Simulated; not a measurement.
## Molecular dynamics, with input and output: Si2NH7O (part 1 of 3)

Si2NH7O, computed with RKS PBE0-D4/STO-3G.

It belongs to a series of runs on one base structure; here: dynamics from the start. Figures and captions count atoms from 1; the log counts them from 0 in places.

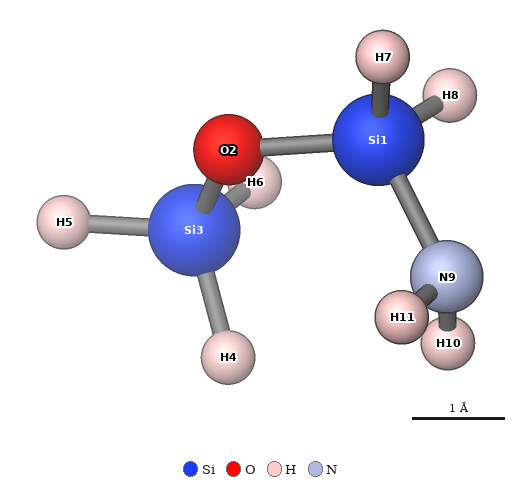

Fig. 1: The structure as given in the input (ball-and-stick view, seen at a tilt; atoms are numbered from 1 in the order of the input). Bond lengths as drawn: H–N 1.04 Å, H–Si 1.44 to 1.45 Å, N–Si 1.76 Å and O–Si 1.69 to 1.70 Å.

### Input
```yaml
crystal:
  periodic: [false, false, false]
  atoms:
    - { symbol: Si, position_ang: [-0.074324, -0.025873, 0.013254] }
    - { symbol: O, position_ang: [0.160433, -0.399633, 1.649639] }
    - { symbol: Si, position_ang: [-1.226855, -0.498619, 2.61947] }
    - { symbol: H, position_ang: [-2.117987, -1.561473, 2.195715] }
    - { symbol: H, position_ang: [-0.781158, -0.775327, 3.964132] }
    - { symbol: H, position_ang: [-1.988409, 0.735004, 2.608542] }
    - { symbol: H, position_ang: [1.25224, 0.133859, -0.53211] }
    - { symbol: H, position_ang: [-0.864882, 1.180426, -0.133211] }
    - { symbol: "N", position_ang: [-0.885634, -1.262129, -0.932653] }
    - { symbol: H, position_ang: [-1.859157, -1.452917, -0.611632] }
    - { symbol: H, position_ang: [-0.399466, -2.183515, -0.891946] }
basis:
  gaussian: { orbitals: STO-3G }
hamiltonian:
  xc: pbe0
  dispersion: d4
md:
  timestep: 0.25
  n_steps: 166
  ensemble: nvt_nose_hoover
  temperature: 2000.0
  initial_velocities: maxwell_boltzmann
  seed: 853335
  nose_hoover: { tau: 100.0, chain_length: 5 }
```

Machine: 1 thread of Arm Neoverse V2, 24 GiB of memory available, shared host.

Run as:
```bash
dft run input.yaml --threads 1 --pin off --max-ram 2048MiB --backend cpu --events-out ev --progress --plain --runs-dir out
```

### Log
```
Engine: dft, aarch64-unknown-linux-gnu
Functional definition: PBE0
  parameter a = 0.25
  parameter kappa = 0.804
  parameter beta = 0.06672455060314922
  exchange = (1 - a)*pbe_x(kappa = kappa, mu = beta*pi^2/3) + a*exact_x
  correlation = pbe_c(beta = beta)
477 factors; integrals over basis functions are off by at most 8.5e-6 eV
mean field evaluation 1: about -19163.0848 eV, gradient 3.2e1 eV
mean field evaluation 2: about -19163.0328 eV, gradient 3.4e1 eV
mean field evaluation 4: about -19166.3584 eV, gradient 1.3e0 eV
mean field evaluation 8: about -19166.3418 eV, gradient 1.7e-3 eV
mean field -19166.34178384 eV, -704.3500691431 hartree, gradient 3.0e-5 eV, S^2 0.000000; 0 other end points of the search recorded, 0 dependent functions left out
the calculation of the forces begins
reference -19166.34180084 eV, -704.3500697676 hartree; 25, 25 occupied and 10, 10 virtual orbitals, 477 factors
md step     0: t =     0.00 fs  T =  2000.0 K  F+E_penalty+E_count = -19166.53616750 eV  E_kin = 2.326680 eV  conserved = -19164.20948752 eV  (20 SCF iters)
these checks for a lower state are left out or cut short: starts, cluster_reference, orbital_swaps, neighbouring_geometries, increment
477 factors; integrals over basis functions are off by at most 8.3e-6 eV
mean field evaluation 16: about -19166.3279 eV, gradient 2.8e-5 eV
mean field -19166.32785612 eV, -704.3495573089 hartree, gradient 2.5e-5 eV, S^2 0.000000; 0 other end points of the search recorded, 0 dependent functions left out
the calculation of the forces begins
reference -19166.32787308 eV, -704.3495579320 hartree; 25, 25 occupied and 10, 10 virtual orbitals, 477 factors
md step     1: t =     0.25 fs  T =  1988.3 K  F+E_penalty+E_count = -19166.52244210 eV  E_kin = 2.313068 eV  conserved = -19164.20937391 eV  (25 SCF iters, 3 dispersion substeps)
[... from here on the SCF iterations and repeated set-up lines of each step are left out, up to the last step ...]
md step     2: t =     0.50 fs  T =  1954.3 K  F+E_penalty+E_count = -19166.48266068 eV  E_kin = 2.273517 eV  conserved = -19164.20914416 eV  (25 SCF iters, 3 dispersion substeps)
md step     3: t =     0.75 fs  T =  1901.0 K  F+E_penalty+E_count = -19166.42030759 eV  E_kin = 2.211475 eV  conserved = -19164.20883328 eV  (26 SCF iters, 3 dispersion substeps)
md step     4: t =     1.00 fs  T =  1832.4 K  F+E_penalty+E_count = -19166.34019398 eV  E_kin = 2.131721 eV  conserved = -19164.20847600 eV  (26 SCF iters, 3 dispersion substeps)
md step     5: t =     1.25 fs  T =  1753.4 K  F+E_penalty+E_count = -19166.24791406 eV  E_kin = 2.039818 eV  conserved = -19164.20810392 eV  (26 SCF iters, 3 dispersion substeps)
md step     6: t =     1.50 fs  T =  1669.0 K  F+E_penalty+E_count = -19166.14933675 eV  E_kin = 1.941606 eV  conserved = -19164.20774537 eV  (26 SCF iters, 3 dispersion substeps)
md step     7: t =     1.75 fs  T =  1584.0 K  F+E_penalty+E_count = -19166.05014776 eV  E_kin = 1.842749 eV  conserved = -19164.20742408 eV  (26 SCF iters, 3 dispersion substeps)
md step     8: t =     2.00 fs  T =  1502.9 K  F+E_penalty+E_count = -19165.95545820 eV  E_kin = 1.748338 eV  conserved = -19164.20716040 eV  (26 SCF iters, 3 dispersion substeps)
md step     9: t =     2.25 fs  T =  1429.1 K  F+E_penalty+E_count = -19165.86948435 eV  E_kin = 1.662577 eV  conserved = -19164.20696756 eV  (26 SCF iters, 3 dispersion substeps)
md step    10: t =     2.50 fs  T =  1365.5 K  F+E_penalty+E_count = -19165.79532126 eV  E_kin = 1.588551 eV  conserved = -19164.20685437 eV  (26 SCF iters, 3 dispersion substeps)
md step    11: t =     2.75 fs  T =  1313.5 K  F+E_penalty+E_count = -19165.73480648 eV  E_kin = 1.528098 eV  conserved = -19164.20682252 eV  (26 SCF iters, 3 dispersion substeps)
md step    12: t =     3.00 fs  T =  1273.7 K  F+E_penalty+E_count = -19165.68848563 eV  E_kin = 1.481765 eV  conserved = -19164.20686880 eV  (26 SCF iters, 3 dispersion substeps)
md step    13: t =     3.25 fs  T =  1245.4 K  F+E_penalty+E_count = -19165.65566497 eV  E_kin = 1.448870 eV  conserved = -19164.20698390 eV  (26 SCF iters, 3 dispersion substeps)
md step    14: t =     3.50 fs  T =  1227.2 K  F+E_penalty+E_count = -19165.63454626 eV  E_kin = 1.427626 eV  conserved = -19164.20715632 eV  (26 SCF iters, 3 dispersion substeps)
md step    15: t =     3.75 fs  T =  1216.6 K  F+E_penalty+E_count = -19165.62241590 eV  E_kin = 1.415333 eV  conserved = -19164.20737171 eV  (21 SCF iters, 3 dispersion substeps)
md step    16: t =     4.00 fs  T =  1210.8 K  F+E_penalty+E_count = -19165.61587830 eV  E_kin = 1.408612 eV  conserved = -19164.20761478 eV  (26 SCF iters, 3 dispersion substeps)
md step    17: t =     4.25 fs  T =  1206.6 K  F+E_penalty+E_count = -19165.61111514 eV  E_kin = 1.403662 eV  conserved = -19164.20786792 eV  (25 SCF iters, 3 dispersion substeps)
md step    18: t =     4.50 fs  T =  1200.5 K  F+E_penalty+E_count = -19165.60417061 eV  E_kin = 1.396547 eV  conserved = -19164.20811116 eV  (26 SCF iters, 3 dispersion substeps)
md step    19: t =     4.75 fs  T =  1189.3 K  F+E_penalty+E_count = -19165.59126623 eV  E_kin = 1.383509 eV  conserved = -19164.20832436 eV  (26 SCF iters, 3 dispersion substeps)
md step    20: t =     5.00 fs  T =  1170.2 K  F+E_penalty+E_count = -19165.56914090 eV  E_kin = 1.361310 eV  conserved = -19164.20848346 eV  (26 SCF iters, 3 dispersion substeps)
md step    21: t =     5.25 fs  T =  1141.2 K  F+E_penalty+E_count = -19165.53542732 eV  E_kin = 1.327606 eV  conserved = -19164.20856410 eV  (26 SCF iters, 3 dispersion substeps)
md step    22: t =     5.50 fs  T =  1101.4 K  F+E_penalty+E_count = -19165.48903371 eV  E_kin = 1.281327 eV  conserved = -19164.20854390 eV  (26 SCF iters, 3 dispersion substeps)
md step    23: t =     5.75 fs  T =  1051.3 K  F+E_penalty+E_count = -19165.43048087 eV  E_kin = 1.223008 eV  conserved = -19164.20840814 eV  (26 SCF iters, 3 dispersion substeps)
md step    24: t =     6.00 fs  T =   992.8 K  F+E_penalty+E_count = -19165.36210231 eV  E_kin = 1.154980 eV  conserved = -19164.20815802 eV  (26 SCF iters, 3 dispersion substeps)
md step    25: t =     6.25 fs  T =   929.5 K  F+E_penalty+E_count = -19165.28799009 eV  E_kin = 1.081308 eV  conserved = -19164.20781943 eV  (26 SCF iters, 3 dispersion substeps)
md step    26: t =     6.50 fs  T =   865.9 K  F+E_penalty+E_count = -19165.21357717 eV  E_kin = 1.007374 eV  conserved = -19164.20744181 eV  (26 SCF iters, 3 dispersion substeps)
md step    27: t =     6.75 fs  T =   807.2 K  F+E_penalty+E_count = -19165.14484096 eV  E_kin = 0.939087 eV  conserved = -19164.20709418 eV  (26 SCF iters, 3 dispersion substeps)
md step    28: t =     7.00 fs  T =   758.0 K  F+E_penalty+E_count = -19165.08723072 eV  E_kin = 0.881822 eV  conserved = -19164.20685059 eV  (26 SCF iters, 3 dispersion substeps)
md step    29: t =     7.25 fs  T =   721.5 K  F+E_penalty+E_count = -19165.04456703 eV  E_kin = 0.839351 eV  conserved = -19164.20676136 eV  (26 SCF iters, 3 dispersion substeps)
md step    30: t =     7.50 fs  T =   698.9 K  F+E_penalty+E_count = -19165.01826670 eV  E_kin = 0.813078 eV  conserved = -19164.20683956 eV  (26 SCF iters, 3 dispersion substeps)
md step    31: t =     7.75 fs  T =   689.3 K  F+E_penalty+E_count = -19165.00714474 eV  E_kin = 0.801851 eV  conserved = -19164.20705426 eV  (26 SCF iters, 3 dispersion substeps)
md step    32: t =     8.00 fs  T =   689.7 K  F+E_penalty+E_count = -19165.00787608 eV  E_kin = 0.802409 eV  conserved = -19164.20734298 eV  (22 SCF iters, 3 dispersion substeps)
md step    33: t =     8.25 fs  T =   696.5 K  F+E_penalty+E_count = -19165.01594771 eV  E_kin = 0.810315 eV  conserved = -19164.20763145 eV  (26 SCF iters, 3 dispersion substeps)
md step    34: t =     8.50 fs  T =   705.8 K  F+E_penalty+E_count = -19165.02678917 eV  E_kin = 0.821062 eV  conserved = -19164.20785637 eV  (26 SCF iters, 3 dispersion substeps)
md step    35: t =     8.75 fs  T =   714.4 K  F+E_penalty+E_count = -19165.03675181 eV  E_kin = 0.831041 eV  conserved = -19164.20797916 eV  (26 SCF iters, 3 dispersion substeps)
md step    36: t =     9.00 fs  T =   720.5 K  F+E_penalty+E_count = -19165.04372510 eV  E_kin = 0.838152 eV  conserved = -19164.20798921 eV  (26 SCF iters, 3 dispersion substeps)
md step    37: t =     9.25 fs  T =   723.8 K  F+E_penalty+E_count = -19165.04732984 eV  E_kin = 0.842002 eV  conserved = -19164.20789882 eV  (26 SCF iters, 3 dispersion substeps)
md step    38: t =     9.50 fs  T =   725.3 K  F+E_penalty+E_count = -19165.04875171 eV  E_kin = 0.843749 eV  conserved = -19164.20773663 eV  (26 SCF iters, 3 dispersion substeps)
md step    39: t =     9.75 fs  T =   727.0 K  F+E_penalty+E_count = -19165.05032956 eV  E_kin = 0.845696 eV  conserved = -19164.20753714 eV  (26 SCF iters, 3 dispersion substeps)
md step    40: t =    10.00 fs  T =   731.3 K  F+E_penalty+E_count = -19165.05502968 eV  E_kin = 0.850776 eV  conserved = -19164.20733407 eV  (26 SCF iters, 3 dispersion substeps)
md step    41: t =    10.25 fs  T =   741.0 K  F+E_penalty+E_count = -19165.06591631 eV  E_kin = 0.862016 eV  conserved = -19164.20716629 eV  (26 SCF iters, 3 dispersion substeps)
md step    42: t =    10.50 fs  T =   758.2 K  F+E_penalty+E_count = -19165.08563714 eV  E_kin = 0.882056 eV  conserved = -19164.20704314 eV  (26 SCF iters, 3 dispersion substeps)
md step    43: t =    10.75 fs  T =   784.6 K  F+E_penalty+E_count = -19165.11608889 eV  E_kin = 0.912772 eV  conserved = -19164.20698689 eV  (26 SCF iters, 3 dispersion substeps)
md step    44: t =    11.00 fs  T =   820.9 K  F+E_penalty+E_count = -19165.15814129 eV  E_kin = 0.955032 eV  conserved = -19164.20700397 eV  (26 SCF iters, 3 dispersion substeps)
md step    45: t =    11.25 fs  T =   867.0 K  F+E_penalty+E_count = -19165.21153661 eV  E_kin = 1.008582 eV  conserved = -19164.20709195 eV  (26 SCF iters, 3 dispersion substeps)
md step    46: t =    11.50 fs  T =   921.6 K  F+E_penalty+E_count = -19165.27492056 eV  E_kin = 1.072082 eV  conserved = -19164.20724124 eV  (26 SCF iters, 3 dispersion substeps)
md step    47: t =    11.75 fs  T =   982.7 K  F+E_penalty+E_count = -19165.34598902 eV  E_kin = 1.143246 eV  conserved = -19164.20743549 eV  (25 SCF iters, 3 dispersion substeps)
md step    48: t =    12.00 fs  T =  1047.9 K  F+E_penalty+E_count = -19165.42172623 eV  E_kin = 1.219078 eV  conserved = -19164.20765678 eV  (26 SCF iters, 3 dispersion substeps)
md step    49: t =    12.25 fs  T =  1114.2 K  F+E_penalty+E_count = -19165.49868680 eV  E_kin = 1.296153 eV  conserved = -19164.20788669 eV  (21 SCF iters, 3 dispersion substeps)
md step    50: t =    12.50 fs  T =  1178.4 K  F+E_penalty+E_count = -19165.57328697 eV  E_kin = 1.370905 eV  conserved = -19164.20810833 eV  (25 SCF iters, 3 dispersion substeps)
md step    51: t =    12.75 fs  T =  1237.7 K  F+E_penalty+E_count = -19165.64207092 eV  E_kin = 1.439889 eV  conserved = -19164.20830815 eV  (26 SCF iters, 3 dispersion substeps)
md step    52: t =    13.00 fs  T =  1289.4 K  F+E_penalty+E_count = -19165.70192914 eV  E_kin = 1.500004 eV  conserved = -19164.20847671 eV  (26 SCF iters, 3 dispersion substeps)
md step    53: t =    13.25 fs  T =  1331.2 K  F+E_penalty+E_count = -19165.75025981 eV  E_kin = 1.548653 eV  conserved = -19164.20860770 eV  (26 SCF iters, 3 dispersion substeps)
md step    54: t =    13.50 fs  T =  1361.5 K  F+E_penalty+E_count = -19165.78507948 eV  E_kin = 1.583851 eV  conserved = -19164.20869676 eV  (26 SCF iters, 3 dispersion substeps)
md step    55: t =    13.75 fs  T =  1379.1 K  F+E_penalty+E_count = -19165.80509803 eV  E_kin = 1.604307 eV  conserved = -19164.20874081 eV  (25 SCF iters, 3 dispersion substeps)
md step    56: t =    14.00 fs  T =  1383.5 K  F+E_penalty+E_count = -19165.80977696 eV  E_kin = 1.609483 eV  conserved = -19164.20873635 eV  (26 SCF iters, 3 dispersion substeps)
md step    57: t =    14.25 fs  T =  1375.1 K  F+E_penalty+E_count = -19165.79939215 eV  E_kin = 1.599655 eV  conserved = -19164.20867813 eV  (26 SCF iters, 3 dispersion substeps)
md step    58: t =    14.50 fs  T =  1354.7 K  F+E_penalty+E_count = -19165.77511409 eV  E_kin = 1.575995 eV  conserved = -19164.20855926 eV  (26 SCF iters, 3 dispersion substeps)
md step    59: t =    14.75 fs  T =  1324.3 K  F+E_penalty+E_count = -19165.73910114 eV  E_kin = 1.540664 eV  conserved = -19164.20837460 eV  (26 SCF iters, 3 dispersion substeps)
md step    60: t =    15.00 fs  T =  1286.7 K  F+E_penalty+E_count = -19165.69456767 eV  E_kin = 1.496872 eV  conserved = -19164.20812312 eV  (26 SCF iters, 3 dispersion substeps)
md step    61: t =    15.25 fs  T =  1245.4 K  F+E_penalty+E_count = -19165.64576629 eV  E_kin = 1.448862 eV  conserved = -19164.20781399 eV  (26 SCF iters, 3 dispersion substeps)
md step    62: t =    15.50 fs  T =  1204.9 K  F+E_penalty+E_count = -19165.59779611 eV  E_kin = 1.401704 eV  conserved = -19164.20747642 eV  (26 SCF iters, 3 dispersion substeps)
md step    63: t =    15.75 fs  T =  1169.8 K  F+E_penalty+E_count = -19165.55614269 eV  E_kin = 1.360837 eV  conserved = -19164.20715545 eV  (26 SCF iters, 3 dispersion substeps)
md step    64: t =    16.00 fs  T =  1144.4 K  F+E_penalty+E_count = -19165.52595000 eV  E_kin = 1.331351 eV  conserved = -19164.20691025 eV  (26 SCF iters, 3 dispersion substeps)
md step    65: t =    16.25 fs  T =  1132.2 K  F+E_penalty+E_count = -19165.51110221 eV  E_kin = 1.317076 eV  conserved = -19164.20679865 eV  (26 SCF iters, 3 dispersion substeps)
md step    66: t =    16.50 fs  T =  1134.4 K  F+E_penalty+E_count = -19165.51334095 eV  E_kin = 1.319722 eV  conserved = -19164.20685821 eV  (21 SCF iters, 3 dispersion substeps)
md step    67: t =    16.75 fs  T =  1150.4 K  F+E_penalty+E_count = -19165.53170197 eV  E_kin = 1.338329 eV  conserved = -19164.20708957 eV  (26 SCF iters, 3 dispersion substeps)
md step    68: t =    17.00 fs  T =  1177.0 K  F+E_penalty+E_count = -19165.56251495 eV  E_kin = 1.369264 eV  conserved = -19164.20746159 eV  (26 SCF iters, 3 dispersion substeps)
md step    69: t =    17.25 fs  T =  1209.3 K  F+E_penalty+E_count = -19165.59997526 eV  E_kin = 1.406810 eV  conserved = -19164.20788987 eV  (26 SCF iters, 3 dispersion substeps)
md step    70: t =    17.50 fs  T =  1241.4 K  F+E_penalty+E_count = -19165.63725334 eV  E_kin = 1.444212 eV  conserved = -19164.20830123 eV  (26 SCF iters, 3 dispersion substeps)
md step    71: t =    17.75 fs  T =  1267.8 K  F+E_penalty+E_count = -19165.66769477 eV  E_kin = 1.474882 eV  conserved = -19164.20862728 eV  (26 SCF iters, 3 dispersion substeps)
md step    72: t =    18.00 fs  T =  1283.8 K  F+E_penalty+E_count = -19165.68590109 eV  E_kin = 1.493463 eV  conserved = -19164.20882424 eV  (26 SCF iters, 3 dispersion substeps)
md step    73: t =    18.25 fs  T =  1286.4 K  F+E_penalty+E_count = -19165.68843522 eV  E_kin = 1.496526 eV  conserved = -19164.20887767 eV  (26 SCF iters, 3 dispersion substeps)
md step    74: t =    18.50 fs  T =  1274.6 K  F+E_penalty+E_count = -19165.67408097 eV  E_kin = 1.482837 eV  conserved = -19164.20879895 eV  (26 SCF iters, 3 dispersion substeps)
md step    75: t =    18.75 fs  T =  1249.2 K  F+E_penalty+E_count = -19165.64370131 eV  E_kin = 1.453225 eV  conserved = -19164.20861701 eV  (26 SCF iters, 3 dispersion substeps)
md step    76: t =    19.00 fs  T =  1212.2 K  F+E_penalty+E_count = -19165.59981038 eV  E_kin = 1.410158 eV  conserved = -19164.20837135 eV  (26 SCF iters, 3 dispersion substeps)
md step    77: t =    19.25 fs  T =  1166.6 K  F+E_penalty+E_count = -19165.54598443 eV  E_kin = 1.357167 eV  conserved = -19164.20810202 eV  (26 SCF iters, 3 dispersion substeps)
md step    78: t =    19.50 fs  T =  1116.0 K  F+E_penalty+E_count = -19165.48624073 eV  E_kin = 1.298231 eV  conserved = -19164.20784437 eV  (26 SCF iters, 3 dispersion substeps)
md step    79: t =    19.75 fs  T =  1063.5 K  F+E_penalty+E_count = -19165.42448019 eV  E_kin = 1.237222 eV  conserved = -19164.20762558 eV  (26 SCF iters, 3 dispersion substeps)
md step    80: t =    20.00 fs  T =  1012.2 K  F+E_penalty+E_count = -19165.36406293 eV  E_kin = 1.177484 eV  conserved = -19164.20746025 eV  (26 SCF iters, 3 dispersion substeps)
md step    81: t =    20.25 fs  T =   964.1 K  F+E_penalty+E_count = -19165.30756228 eV  E_kin = 1.121589 eV  conserved = -19164.20735194 eV  (26 SCF iters, 3 dispersion substeps)
md step    82: t =    20.50 fs  T =   920.8 K  F+E_penalty+E_count = -19165.25669374 eV  E_kin = 1.071261 eV  conserved = -19164.20729325 eV  (26 SCF iters, 3 dispersion substeps)
md step    83: t =    20.75 fs  T =   883.2 K  F+E_penalty+E_count = -19165.21239893 eV  E_kin = 1.027454 eV  conserved = -19164.20727316 eV  (22 SCF iters, 3 dispersion substeps)
md step    84: t =    21.00 fs  T =   851.5 K  F+E_penalty+E_count = -19165.17501758 eV  E_kin = 0.990526 eV  conserved = -19164.20727709 eV  (26 SCF iters, 3 dispersion substeps)
md step    85: t =    21.25 fs  T =   825.6 K  F+E_penalty+E_count = -19165.14449909 eV  E_kin = 0.960441 eV  conserved = -19164.20729274 eV  (25 SCF iters, 3 dispersion substeps)
md step    86: t =    21.50 fs  T =   805.4 K  F+E_penalty+E_count = -19165.12058904 eV  E_kin = 0.936957 eV  conserved = -19164.20731162 eV  (26 SCF iters, 3 dispersion substeps)
md step    87: t =    21.75 fs  T =   790.6 K  F+E_penalty+E_count = -19165.10295896 eV  E_kin = 0.919749 eV  conserved = -19164.20733137 eV  (26 SCF iters, 3 dispersion substeps)
md step    88: t =    22.00 fs  T =   780.9 K  F+E_penalty+E_count = -19165.09125916 eV  E_kin = 0.908469 eV  conserved = -19164.20735308 eV  (26 SCF iters, 3 dispersion substeps)
md step    89: t =    22.25 fs  T =   776.0 K  F+E_penalty+E_count = -19165.08510835 eV  E_kin = 0.902736 eV  conserved = -19164.20738128 eV  (26 SCF iters, 3 dispersion substeps)
md step    90: t =    22.50 fs  T =   775.4 K  F+E_penalty+E_count = -19165.08403586 eV  E_kin = 0.902074 eV  conserved = -19164.20742130 eV  (26 SCF iters, 3 dispersion substeps)
```

The PBE0-D4/STO-3G dynamics run behind this (11 atoms in its input) took 5.2 min of wall time on one thread of Arm Neoverse V2. The machine was shared, so the time is rough. The program was a development build.
